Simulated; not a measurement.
**BAs: how the settings move a single-point run**

Question: which choices in the input matter for BAs? The cell is built on a prototype (CsCl type) and needn't be the phase found in nature.

Method: reference: DFT, r2SCAN, plane waves, PAW.

7 further runs of the same task are left out: 5 for a known fault of the program, 2 that didn't finish.

## (1) The system as given

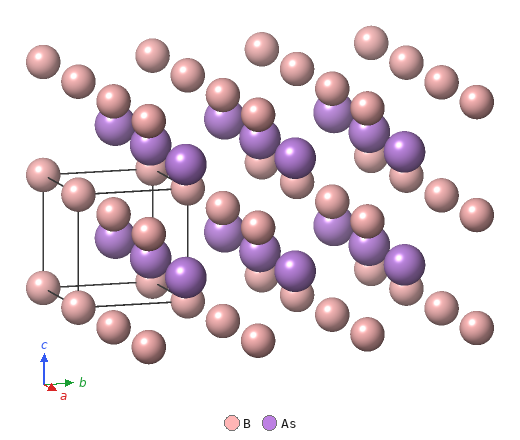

The starting structure, seen slightly off an axis (boron pink, arsenic purple). 3×3×2 cells are drawn. Atoms on the faces are drawn again on the opposite ones.

As a file:

```xyz
2
Lattice="2.9252 0.0000 0.0000 0.0000 2.9252 0.0000 0.0000 0.0000 2.9252" Properties=species:S:1:pos:R:3 pbc="T T T"
B     0.0000    0.0000    0.0000
As    1.4626    1.4626    1.4626
```

## (2) Reference

input.yaml

```yaml
crystal:
  lattice:
    - [2.9251576732, 0.0, 0.0]
    - [0.0, 2.9251576732, 0.0]
    - [0.0, 0.0, 2.9251576732]
  atoms:
    - { symbol: B, position: [0.0, 0.0, 0.0] }
    - { symbol: As, position: [0.5, 0.5, 0.5] }
kpoints:
  mp_grid: { grid: [6, 6, 6] }
hamiltonian:
  xc: r2scan
scf:
  occupations: { method: fermi_dirac, width: 0.02 }
  n_extra_bands: 4
output:
  forces: true
  stress: true
  eigenvalues: true
```

Launch:

```
dft run input.yaml --threads 4 --pin off --max-ram 3686MiB --backend cpu --events-out ev --progress --plain --runs-dir out
```

The main lines of its log:

```text
[...]
Basis set: ecut = 500 eV, 619 PW (Γ), exchange–correlation on 96×96×96 points (64 copies of the dense FFT grid, shifted against one another)
[...]
k-points: 20 of 216
[...]
SCF iter   1: F=—  HF=-5017.754492 eV  |F-HF|=—  |Δ(HF+E_count)|=         —  Δρ=1.00e-2  dr2=4.43e-2  dr2_τ=1.47e-2  ethr=1.77e-3  ⟨swp⟩=5.7  Hψ=1357  notcnv=0
preconditioner: auto → none  [insulator: Δε(μ)=0.174 eV  Ē_g=11.183 eV  σ=0.020 eV  W_gap=0.91  n_scr=6 (ndim 8)  ℏωp=21.0 eV  f_vac=0.000  D(μ)=0.45/eV (n_scr^D=0)  ε∞_Penn≈4.5]
SCF iter   2: F=—  HF=-5017.770497 eV  |F-HF|=—  |Δ(HF+E_count)|=   1.60e-2  Δρ=2.59e-3  dr2=1.99e-3  dr2_τ=4.21e-4  ethr=2.46e-4  ⟨swp⟩=2.6  Hψ=639  notcnv=0  defer=3
[...]
SCF iter   5: F=—  HF=-5017.771047 eV  |F-HF|=—  |Δ(HF+E_count)|=   7.40e-6  Δρ=4.83e-5  dr2=7.58e-7  dr2_τ=3.06e-9  ethr=1.60e-7  ⟨swp⟩=2.0  Hψ=340  notcnv=0  defer=3
SCF iter   6: F=-5017.771047 eV  HF=-5017.771047 eV  |F-HF|=3.27e-9  |Δ(HF+E_count)|=   1.11e-7  Δρ=1.13e-5  dr2=3.29e-8  dr2_τ=4.43e-10  ethr=5.56e-10  ⟨swp⟩=5.4  Hψ=1178  notcnv=0
[...]
SCF converged after 6 iterations
Free energy (F): -5017.771047 eV
[...]
E sigma→0 (E₀):  -5017.770511 eV
[...]
Fermi energy:    12.757406 eV
[...]
  P = ⅓ Tr σ = 1.9823 GPa (19.823 kbar)
[...]
```

It took 1.3 s on 4 threads of Arm Neoverse N1, shared host; peak memory 0.34 GiB.

## (3) Changed: occupations.method cold, occupations.width 0.001

Changes to input.yaml since step 2:

```diff
@@ -13,3 +13,3 @@
 scf:
-  occupations: { method: fermi_dirac, width: 0.02 }
+  occupations: { method: cold, width: 0.001 }
   n_extra_bands: 4
```

Launch:

```
dft run input.yaml --threads 4 --pin off --max-ram 3686MiB --backend cpu --events-out ev --progress --plain --runs-dir out
```

What it wrote:

```text
Warning: RAYON_NUM_THREADS=4 ignored (pool sized by the plan → 4); use --threads N
scf.n_extra_bands = 4 over 9 filled bands (N_el = 18.0): the run solves 13 bands
Engine: dft, aarch64-unknown-linux-gnu
Pseudopotentials: kind: paw
Pseudopotential: B, paw, valence charge 3, recommended cutoff 500 eV (meta_gga), B.paw
Pseudopotential: As, paw, valence charge 15, recommended cutoff 500 eV (meta_gga), As.paw
Functional definition: r2SCAN
  parameter k0 = 0.174
  parameter k1 = 0.065
  parameter a1 = 4.9479
  exchange = r2scan_x(k0 = k0, k1 = k1, a1 = a1)
  correlation = r2scan_c
Crystal: 2 atoms, lattice volume = 25.029 Å³
Basis set: ecut = 500 eV, 619 PW (Γ), exchange–correlation on 96×96×96 points (64 copies of the dense FFT grid, shifted against one another)
Bands: 13, of which v1, the nominal top of the filled ones, is band 9 counted from 1 (8 counted from 0)
Symmetry: 48 space group operations
Space group: Pm-3m (ITA 221), of the structure as read, at distance tolerance 2.9e-5 Å
k-points: 20 of 216
Non-local potential: B, projectors of the file, l = 0: 2, l = 1: 2, l = 2: 1
Non-local potential: As, projectors of the file, l = 0: 2, l = 1: 2, l = 2: 3, l = 3: 1
PAW form: soft (Blöchl's): semilocal exchange-correlation on the pseudo side does not see the compensation charge
PAW frozen core: B, regenerated for the run's functional (the file was generated under x = pbe(κ = 0.804, μ = 0.2195149727645171), c = pbe(β = 0.06672455060314922))
PAW frozen core: As, regenerated for the run's functional (the file was generated under x = pbe(κ = 0.804, μ = 0.2195149727645171), c = pbe(β = 0.06672455060314922))
PAW one-centre angular grid: B, 302 points (default); XC on 160 Gauss nodes
PAW one-centre angular grid: As, 590 points (default); XC on 160 Gauss nodes
Initial density: superposition of atomic densities (neutral atoms: chi_scale 0, normalization atom), corrected by the library's trained network
Initial wavefunctions: pseudopotential atomic-orbital guess
Functional: x = r2scan, c = r2scan; τ floored in thin density (d = 2e-4 eV/Å³)
SCF iter   1: F=—  HF=-5017.753842 eV  |F-HF|=—  |Δ(HF+E_count)|=         —  Δρ=1.00e-2  dr2=4.44e-2  dr2_τ=1.47e-2  ethr=1.77e-3  ⟨swp⟩=5.8  Hψ=1363  notcnv=0
preconditioner: auto → none  [insulator: Δε(μ)=0.174 eV  Ē_g=11.183 eV  σ=0.001 eV  W_gap=0.92  n_scr=6 (ndim 8)  ℏωp=21.0 eV  f_vac=0.000  D(μ)=59.77/eV (n_scr^D=3790)  ε∞_Penn≈4.5]
SCF iter   2: F=—  HF=-5017.769655 eV  |F-HF|=—  |Δ(HF+E_count)|=   1.58e-2  S|Δr|=    0.00e0  Δρ=2.45e-3  dr2=1.59e-3  dr2_τ=4.04e-4  ethr=2.47e-4  ⟨swp⟩=2.7  Hψ=642  notcnv=0  defer=5
SCF iter   3: F=—  HF=-5017.769868 eV  |F-HF|=—  |Δ(HF+E_count)|=   2.13e-4  S|Δr|=    0.00e0  Δρ=1.22e-3  dr2=1.63e-4  dr2_τ=4.23e-6  ethr=8.86e-6  ⟨swp⟩=2.6  Hψ=500  notcnv=0  defer=5
SCF iter   4: F=—  HF=-5017.770334 eV  |F-HF|=—  |Δ(HF+E_count)|=   4.67e-4  S|Δr|=    0.00e0  Δρ=8.48e-5  dr2=1.97e-6  dr2_τ=2.46e-7  ethr=9.04e-7  ⟨swp⟩=2.4  Hψ=426  notcnv=0  defer=5
SCF iter   5: F=—  HF=-5017.770334 eV  |F-HF|=—  |Δ(HF+E_count)|=   6.87e-7  S|Δr|=    0.00e0  Δρ=3.75e-5  dr2=2.04e-7  dr2_τ=8.02e-9  ethr=5.56e-10  ⟨swp⟩=5.9  Hψ=1237  notcnv=0
SCF iter   6: F=-5017.770334 eV  HF=-5017.770334 eV  |F-HF|=7.86e-9  |Δ(HF+E_count)|=   4.30e-7  S|Δr|=    0.00e0  Δρ=6.03e-6  dr2=4.01e-9  dr2_τ=1.34e-10  ethr=5.56e-10  ⟨swp⟩=5.0  Hψ=1116  notcnv=0
SCF 1 converged in 6 iterations: F = -5017.770334 eV  dr2 = 4.01e-9
SCF converged after 6 iterations
Stability not checked: this state was not tested for a lower state beside it, because cold or Methfessel-Paxton smearing, or corrected tetrahedra, fill the levels in a way that the test cannot read (fill_not_monotonic; see scf.lower_state_search)
Free energy (F): -5017.770334 eV
Harris-Foulkes:  -5017.770334 eV  (|F-HF|=7.86e-9)
Internal energy: -5017.770336 eV  (E = F + TS)
E sigma→0 (E₀):  -5017.770335 eV
Entropy (-TS):   0.000001 eV (0.001 meV/atom)
Fermi energy:    12.716280 eV
--- Per-component energies (eV) ---
  E_band       = -192.566250
  E_kinetic    = 143.116525
  E_local      = -1540.538762  (includes V_loc(G=0)·N_el)
  E_nonlocal   = -656.434152
  E_hartree    = 879.841900
  E_xc         = -103.701499
  E_vxc        = -123.757356  (∫ρ·V_xc dr)
  E_paw        = -1926.777760  (= ΣΔE_a)
  E_vpaw       = 218.702073  (= ΣTr[D̂ρ^β])
  E_aug_tail   = -0.000006  (compensation charges beyond the density's cutoff)
  E_vtau       = 6.661245  (kinetic-family band-sum trace: ∫τ·v_τ [+ j·A + Jᵃ·Aᵃ] dr)
  E_ewald      = -1811.800734
  E_core_change = -1.475850  (= ΣΔE_core)
  E_smearing   = 0.000001  (= −TS)
  E_closure    = -0.000000  (closes the sum)
  Σ components = -5017.770334   (vs F -5017.770334, Δ=0.00e0)
--- Forces (eV/Å), atoms counted from 1 ---
  atom   1  B     -0.00000000     0.00000000     0.00000000
  atom   2  As     0.00000000     0.00000000    -0.00000000
  max |Σ_I F_I| component: 8.55e-31 eV/Å
--- Stress (GPa, compression-positive) ---
        1.976399       0.000000       0.000000
       -0.000000       1.976399       0.000000
        0.000000       0.000000       1.976399
  P = ⅓ Tr σ = 1.9764 GPa (19.764 kbar)
--- Band table (eV; the first three rows and the last of 20) ---
  k-point 0: bands = ["-24.3331", "-24.3331", "-24.2804", "-24.2804", "-24.2804", "-3.9879", "11.7600", "11.7600", "11.7600", "12.6244", "18.8099", "18.8099", "22.8099"]
  k-point 1: bands = ["-24.3325", "-24.3214", "-24.2840", "-24.2840", "-24.2801", "-3.5189", "8.2170", "12.2429", "12.2429", "14.1125", "19.2896", "21.1276", "21.5771"]
  k-point 2: bands = ["-24.3315", "-24.2980", "-24.2913", "-24.2913", "-24.2794", "-2.1659", "4.2559", "13.6636", "13.6636", "15.3380", "18.8050", "18.8050", "19.3423"]
  k-point 19: bands = ["-24.3108", "-24.3108", "-24.3108", "-24.2591", "-24.2591", "5.2474", "9.4357", "9.4357", "9.4357", "9.8424", "10.6356", "10.6356", "10.6356"]
```

Wall time 1.3 s (4 threads of Arm Neoverse N1, shared host); peak memory 0.33 GiB.

Changing the smearing hardly moves the energy: +0.1 meV/atom.

## (4) Side by side

```
                                                run     ending        energy change  pressure (GPa)  gap (eV)  force (eV/Å)  cycles   time
                                          reference  converged                    0             2.0      0.00          0.00       6  1.3 s
1: occupations.method cold, occupations.width 0.001  converged  +0.1 meV/atom (σ→0)             2.0      0.00          0.00       6  1.3 s
```

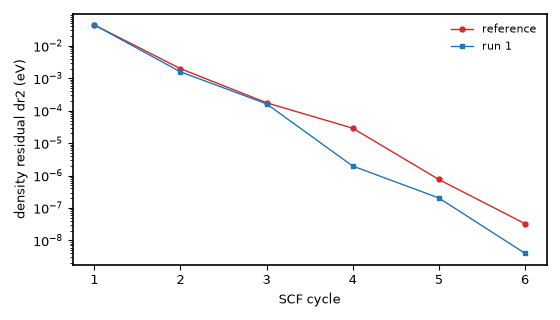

Residual by cycle in the longest SCF loop of each run; runs are numbered as in the table.

**Reading.** Changing the smearing hardly moves the energy: +0.1 meV/atom.
